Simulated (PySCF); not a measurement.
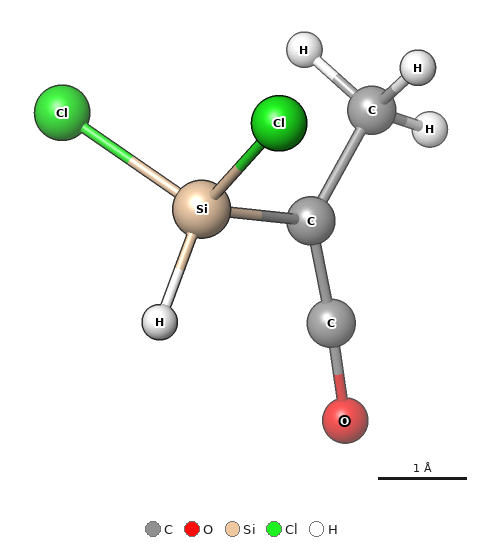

Fig. 1: The starting structure (ball-and-stick view, seen at a tilt). Bond lengths as drawn: Cl–Si 2.00 to 2.03 Å, C–C 1.28 to 1.53 Å, C–H 1.05 to 1.10 Å, C–O 1.21 Å, C–Si 1.88 Å and H–Si 1.44 Å.

Geometry relaxation of C3H4Cl2OSi

The run: geometry relaxation of C3H4Cl2OSi. Method and program: PBE0-D3(BJ)/def2-SVP geometry optimisation, gas phase (PySCF 2.14.0).

**What the program printed**
```
step   0  E = -1400.77113612  max force = 0.096806
step   1  E = -1400.77882733  max force = 0.015416
step   2  E = -1400.78069526  max force = 0.005352
step   3  E = -1400.78107369  max force = 0.001375
step   4  E = -1400.78108791  max force = 0.000748
step   5  E = -1400.78109436  max force = 0.000950
step   6  E = -1400.78109504  max force = 0.001085
step   7  E = -1400.78109846  max force = 0.000645
step   8  E = -1400.78109572  max force = 0.000247
step   9  E = -1400.78109295  max force = 0.000178
optimisation converged
```

**Trajectory as extended XYZ (Å, eV, eV/Å), 10 frames, from step=0 to step=9**
```
11
Properties=species:S:1:pos:R:3:forces:R:3 step=0 energy=-38116.92411
C     0.1380   -1.3823    0.6077   -1.4910   1.7978  -0.2815
C     0.4397   -0.1250   -0.2068   -1.8856  -0.1479   1.0303
C     1.5211    0.0075   -0.8877    4.9780   1.1067  -2.9789
O     2.5398    0.1867   -1.5080   -3.3653  -0.6619   1.9430
Si   -0.7909    1.2970   -0.2298    1.3645  -0.8440   0.2599
Cl   -0.9337    2.0579    1.6475   -0.0537   0.2143   0.6051
Cl   -2.5758    0.5572   -0.7538   -1.1304  -0.4273  -0.3288
H     0.0115   -1.0911    1.6488   -0.0296  -0.0099   0.4534
H     0.9095   -2.0882    0.5357    1.3460  -1.3552  -0.1714
H    -0.8156   -1.8008    0.2602    0.0104  -0.2209   0.0012
H    -0.4055    2.3553   -1.1294    0.2568   0.5481  -0.5323
11
Properties=species:S:1:pos:R:3:forces:R:3 step=1 energy=-38117.13340
C     0.1219   -1.4027    0.6349   -0.1945   0.6680  -0.1799
C     0.4620   -0.1706   -0.1850   -0.6140  -0.1145   0.3922
C     1.5277    0.0606   -0.9090    0.5237   0.7293  -0.7927
O     2.3932    0.4214   -1.6056   -0.2417  -0.4775   0.4350
Si   -0.7397    1.2542   -0.2263    0.6210  -0.4582   0.1028
Cl   -0.9020    2.0432    1.6570   -0.0657   0.0853   0.2668
Cl   -2.5658    0.5377   -0.7790   -0.4142  -0.1215  -0.1009
H    -0.0125   -1.1097    1.6832    0.0202  -0.0561   0.1685
H     0.9043   -2.1537    0.5761    0.2225  -0.3277  -0.0365
H    -0.8334   -1.8174    0.2837    0.0318  -0.1579  -0.0164
H    -0.3179    2.3110   -1.1455    0.1109   0.2309  -0.2390
11
Properties=species:S:1:pos:R:3:forces:R:3 step=2 energy=-38117.18423
C     0.1283   -1.3875    0.6277   -0.0208   0.1396   0.0088
C     0.4336   -0.1492   -0.1863   -0.1456  -0.0134   0.0913
C     1.5114    0.0537   -0.9131    0.0936   0.2744  -0.2529
O     2.4175    0.3279   -1.5875   -0.0295  -0.1857   0.1338
Si   -0.7482    1.2689   -0.2207    0.2752  -0.0743  -0.0266
Cl   -0.9233    2.0479    1.6756   -0.0369   0.0363   0.0910
Cl   -2.5932    0.5702   -0.7829   -0.1781  -0.0265  -0.0392
H     0.0105   -1.1239    1.6902    0.0202  -0.0217   0.0031
H     0.9285   -2.1317    0.5425    0.0111  -0.0755   0.0027
H    -0.8164   -1.8380    0.2888    0.0115  -0.0511  -0.0141
H    -0.3108    2.3358   -1.1500   -0.0007  -0.0021   0.0021
11
Properties=species:S:1:pos:R:3:forces:R:3 step=3 energy=-38117.19453
C     0.1310   -1.3792    0.6212    0.0115  -0.0683   0.0405
C     0.4167   -0.1356   -0.1911    0.0553   0.0185  -0.0422
C     1.5033    0.0392   -0.9185   -0.0707   0.0134   0.0185
O     2.4401    0.2382   -1.5723    0.0364  -0.0184  -0.0093
Si   -0.7500    1.2843   -0.2167    0.0002   0.0151   0.0054
Cl   -0.9401    2.0538    1.6882    0.0008  -0.0042  -0.0059
Cl   -2.6133    0.6165   -0.7907   -0.0026   0.0102  -0.0009
H     0.0283   -1.1283    1.6886   -0.0019   0.0082  -0.0170
H     0.9341   -2.1233    0.5229   -0.0258   0.0242  -0.0003
H    -0.8094   -1.8467    0.2916   -0.0057   0.0142  -0.0070
H    -0.3028    2.3550   -1.1387    0.0026  -0.0127   0.0182
11
Properties=species:S:1:pos:R:3:forces:R:3 step=4 energy=-38117.19491
C     0.1253   -1.3786    0.6203    0.0042  -0.0384   0.0176
C     0.4159   -0.1360   -0.1935    0.0358   0.0166  -0.0286
C     1.5031    0.0316   -0.9213   -0.0332  -0.0227   0.0222
O     2.4448    0.2164   -1.5723    0.0124   0.0028  -0.0096
Si   -0.7445    1.2885   -0.2150   -0.0215   0.0107   0.0072
Cl   -0.9368    2.0506    1.6928    0.0060  -0.0064  -0.0082
Cl   -2.6114    0.6336   -0.7954    0.0150   0.0104   0.0032
H     0.0254   -1.1252    1.6870   -0.0053   0.0048  -0.0076
H     0.9243   -2.1264    0.5214   -0.0129   0.0124  -0.0022
H    -0.8179   -1.8409    0.2913   -0.0058   0.0113  -0.0029
H    -0.2904    2.3604   -1.1310    0.0054  -0.0015   0.0090
11
Properties=species:S:1:pos:R:3:forces:R:3 step=5 energy=-38117.19509
C     0.1077   -1.3788    0.6178   -0.0118   0.0331  -0.0220
C     0.4157   -0.1396   -0.1978   -0.0165   0.0026   0.0130
C     1.5037    0.0110   -0.9267    0.0362  -0.0488   0.0034
O     2.4511    0.1739   -1.5758   -0.0200   0.0232  -0.0047
Si   -0.7274    1.2988   -0.2104   -0.0249  -0.0016   0.0021
Cl   -0.9204    2.0421    1.7044    0.0107  -0.0034  -0.0010
Cl   -2.6005    0.6742   -0.8049    0.0228   0.0053   0.0058
H     0.0126   -1.1196    1.6830   -0.0071  -0.0057   0.0087
H     0.8948   -2.1374    0.5185    0.0082  -0.0151  -0.0035
H    -0.8435   -1.8240    0.2887   -0.0051  -0.0031   0.0028
H    -0.2559    2.3736   -1.1123    0.0076   0.0136  -0.0045
11
Properties=species:S:1:pos:R:3:forces:R:3 step=6 energy=-38117.19511
C     0.0928   -1.3798    0.6150   -0.0131   0.0558  -0.0346
C     0.4164   -0.1434   -0.1998   -0.0340  -0.0095   0.0307
C     1.5048   -0.0033   -0.9295    0.0503  -0.0404  -0.0078
O     2.4529    0.1521   -1.5797   -0.0265   0.0203   0.0008
Si   -0.7131    1.3060   -0.2066   -0.0103  -0.0043  -0.0033
Cl   -0.9018    2.0380    1.7125    0.0096   0.0015   0.0056
Cl   -2.5900    0.7006   -0.8072    0.0135   0.0017   0.0042
H    -0.0004   -1.1190    1.6800   -0.0048  -0.0089   0.0111
H     0.8706   -2.1475    0.5158    0.0120  -0.0226  -0.0029
H    -0.8640   -1.8119    0.2848   -0.0031  -0.0083   0.0029
H    -0.2304    2.3822   -1.1009    0.0062   0.0147  -0.0068
11
Properties=species:S:1:pos:R:3:forces:R:3 step=7 energy=-38117.19520
C     0.0888   -1.3804    0.6141   -0.0083   0.0332  -0.0225
C     0.4166   -0.1450   -0.1994   -0.0189  -0.0091   0.0228
C     1.5053   -0.0063   -0.9294    0.0246  -0.0161  -0.0067
O     2.4514    0.1530   -1.5814   -0.0128   0.0070   0.0009
Si   -0.7093    1.3075   -0.2058    0.0029  -0.0013  -0.0048
Cl   -0.8947    2.0385    1.7139    0.0070   0.0031   0.0060
Cl   -2.5864    0.7044   -0.8060    0.0030   0.0022   0.0025
H    -0.0046   -1.1208    1.6796   -0.0026  -0.0070   0.0050
H     0.8646   -2.1507    0.5149    0.0033  -0.0133  -0.0016
H    -0.8690   -1.8100    0.2835   -0.0022  -0.0061   0.0009
H    -0.2249    2.3838   -1.0997    0.0039   0.0075  -0.0025
11
Properties=species:S:1:pos:R:3:forces:R:3 step=8 energy=-38117.19512
C     0.0805   -1.3817    0.6118   -0.0033   0.0047  -0.0097
C     0.4164   -0.1475   -0.1991   -0.0035  -0.0073   0.0127
C     1.5056   -0.0129   -0.9294   -0.0002   0.0038  -0.0028
O     2.4503    0.1475   -1.5830    0.0005  -0.0037  -0.0005
Si   -0.7012    1.3115   -0.2036    0.0102   0.0029  -0.0034
Cl   -0.8805    2.0409    1.7172    0.0047   0.0036   0.0039
Cl   -2.5808    0.7167   -0.8032   -0.0042   0.0026   0.0017
H    -0.0125   -1.1246    1.6781   -0.0008  -0.0031  -0.0006
H     0.8517   -2.1570    0.5119   -0.0040  -0.0027  -0.0008
H    -0.8795   -1.8060    0.2801   -0.0018  -0.0013  -0.0015
H    -0.2122    2.3872   -1.0964    0.0022   0.0003   0.0010
11
Properties=species:S:1:pos:R:3:forces:R:3 step=9 energy=-38117.19505
C     0.0753   -1.3829    0.6101   -0.0027  -0.0048  -0.0058
C     0.4160   -0.1490   -0.1988    0.0008  -0.0040   0.0080
C     1.5055   -0.0169   -0.9293   -0.0041   0.0067  -0.0015
O     2.4501    0.1425   -1.5832    0.0021  -0.0056  -0.0002
Si   -0.6961    1.3142   -0.2021    0.0091   0.0037  -0.0011
Cl   -0.8715    2.0436    1.7192    0.0043   0.0029   0.0020
Cl   -2.5779    0.7255   -0.8007   -0.0041   0.0028   0.0019
H    -0.0173   -1.1274    1.6768   -0.0007  -0.0014  -0.0018
H     0.8437   -2.1611    0.5094   -0.0048   0.0001  -0.0008
H    -0.8860   -1.8035    0.2775   -0.0019   0.0007  -0.0018
H    -0.2041    2.3888   -1.0945    0.0020  -0.0011   0.0012
```

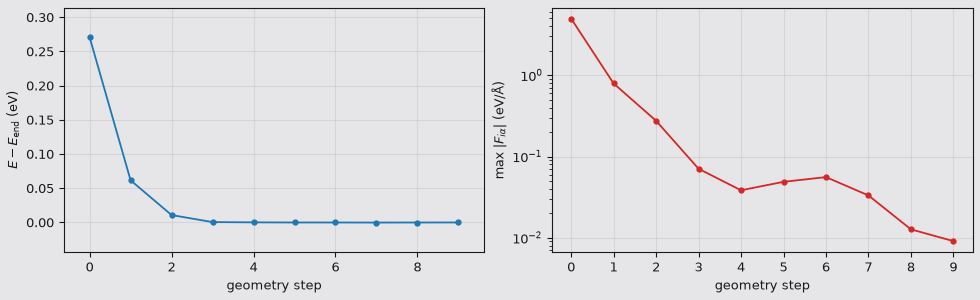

Fig. 2: Progress of the relaxation, step by step (steps are counted from 0).

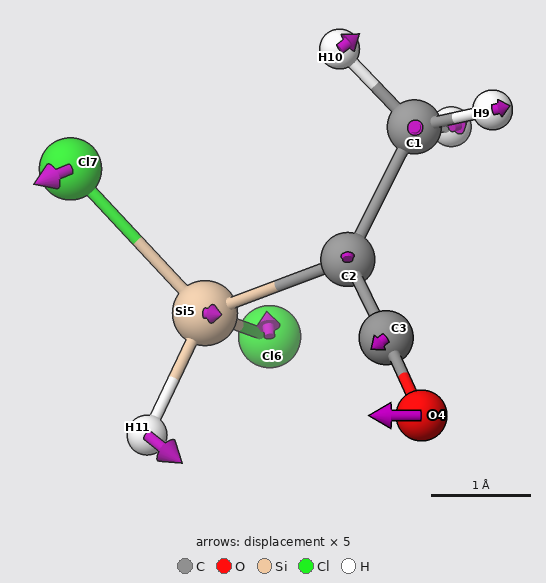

Fig. 3: The starting structure with the displacements as pink arrows, magnified 5 times (ball-and-stick view, seen at a tilt). The two geometries are laid on each other by the best rigid fit. The largest move after the best rigid fit is that of O4, 0.11 Å. By element the largest moves are O 0.11 Å, H 0.10 Å, Cl 0.09 Å, Si 0.04 Å, C 0.04 Å. Among the contacts that change: Si5–Cl7 2.002 → 2.061 Å, C1–H9 1.048 → 1.098 Å, C3–O4 1.206 → 1.160 Å, C2–Si5 1.881 → 1.838 Å. Among the angles that change: C3–C2–Si5 117.8° → 114.8°, H9–C1–H10 111.2° → 108.2°, C2–C1–H8 108.2° → 110.3°. Over 9 geometry steps the energy falls by 0.271 eV. Largest force component: 5 eV/Å at the start, 0.0091 eV/Å at the end. (Atoms are counted from 1 in the order of the input.)

This output came from the following input.

**The input**
```
{"job": {"xc": "PBE0", "basis": "def2-SVP", "d3": "d3bj", "grid": 1, "shake": 0.01, "kind": "geom"}, "charge": 0, "multiplicity": 1}
C      0.137990    -1.382340     0.607680
C      0.439690    -0.125000    -0.206780
C      1.521050     0.007490    -0.887670
O      2.539850     0.186700    -1.508050
Si    -0.790880     1.297040    -0.229770
Cl    -0.933690     2.057880     1.647460
Cl    -2.575830     0.557170    -0.753810
H      0.011480    -1.091090     1.648800
H      0.909530    -2.088180     0.535670
H     -0.815610    -1.800820     0.260180
H     -0.405480     2.355310    -1.129360
```

The first line tells a small driver script what to run in PySCF; the rest is the geometry in Å.

Launched with:
```bash
OMP_NUM_THREADS=1 python <driver script> task.json out
```

**Summary**

```tsv
quantity	value
outcome	converged
total energy	−1400.781093 hartree
dipole moment	1.25 D
point group	C1
hardware	1 CPU thread, shared host
wall time	84 s
peak memory	0.55 GiB
```

Hardware: one thread of Arm Neoverse V1. The machine was shared with other jobs.
